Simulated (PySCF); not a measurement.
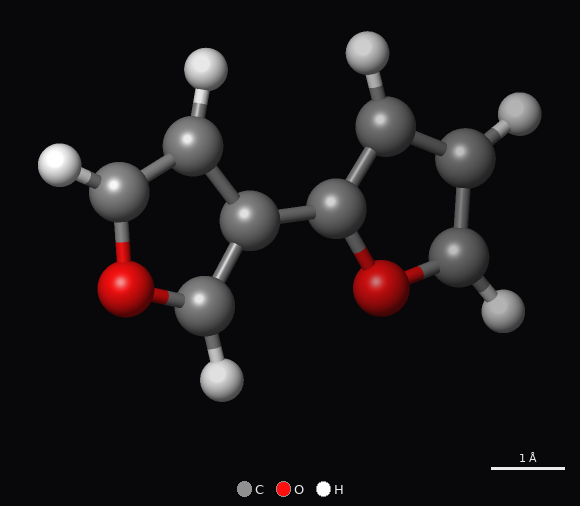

This is the input geometry for a relaxation of C8H6O2. The picture is a ball-and-stick view, seen at a tilt.

The start comes from GFN2-xTB.

Theory: PBE0-D3(BJ)/def2-SVP geometry optimisation, gas phase in PySCF.

```xyz
16

C     2.7930   -0.1942   -0.0191
C     2.4478   -0.0272    1.2862
O     1.1156    0.0794    1.4180
C     0.5814   -0.0194    0.1786
C    -0.8472    0.0611    0.0210
C    -1.5863   -0.0223   -1.1962
C    -2.8924    0.1064   -0.8491
O    -3.0219    0.2624    0.4788
C    -1.7878    0.2351    1.0027
C     1.5807   -0.1900   -0.7450
H     3.7807   -0.3061   -0.4163
H     3.0336    0.0309    2.1818
H    -1.1884   -0.1590   -2.1794
H    -3.7912    0.1040   -1.4334
H    -1.6905    0.3458    2.0636
H     1.4654   -0.2979   -1.8037
```

Predict the outcome.

The atom that moves furthest after the best rigid fit is H14 (0.067 Å). By element the largest moves are H 0.067 Å, C 0.038 Å, O 0.031 Å. Some distances before and after: C10–H16 1.070 → 1.087 Å, C1–C10 1.413 → 1.428 Å, C5–C6 1.426 → 1.437 Å, C2–O3 1.343 → 1.349 Å. Among the angles between lasting bonds that change: C5–C4–C10 131.0° → 133.0°. After 4 geometry steps the energy has fallen by 0.052 eV. Largest force component: 0.66 eV/Å at the start, 0.016 eV/Å at the end. The run took about 90 core-seconds on a shared host.

The structure at the end:

```xyz
16

C     2.8182   -0.1934   -0.0038
C     2.4450   -0.0282    1.2965
O     1.1030    0.0741    1.3907
C     0.5893   -0.0244    0.1413
C    -0.8461    0.0601    0.0033
C    -1.6114   -0.0238   -1.2106
C    -2.9137    0.1075   -0.8407
O    -3.0136    0.2645    0.4944
C    -1.7673    0.2359    1.0030
C     1.6076   -0.1912   -0.7611
H     3.8333   -0.3038   -0.3784
H     2.9972    0.0344    2.2301
H    -1.2318   -0.1641   -2.2198
H    -3.8472    0.1095   -1.3972
H    -1.6711    0.3513    2.0785
H     1.5011   -0.2995   -1.8377
```

After the run, drawn alike:

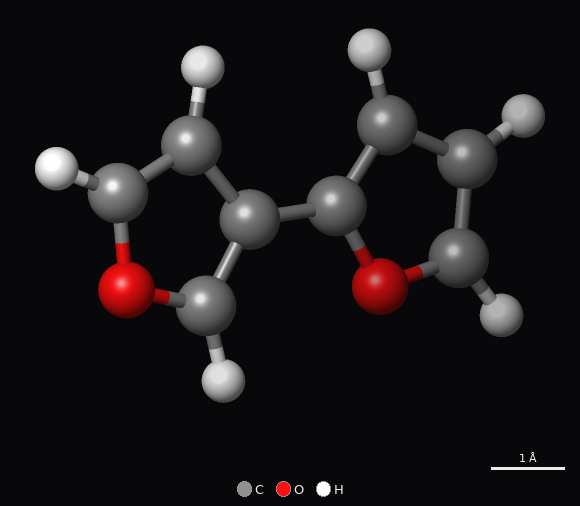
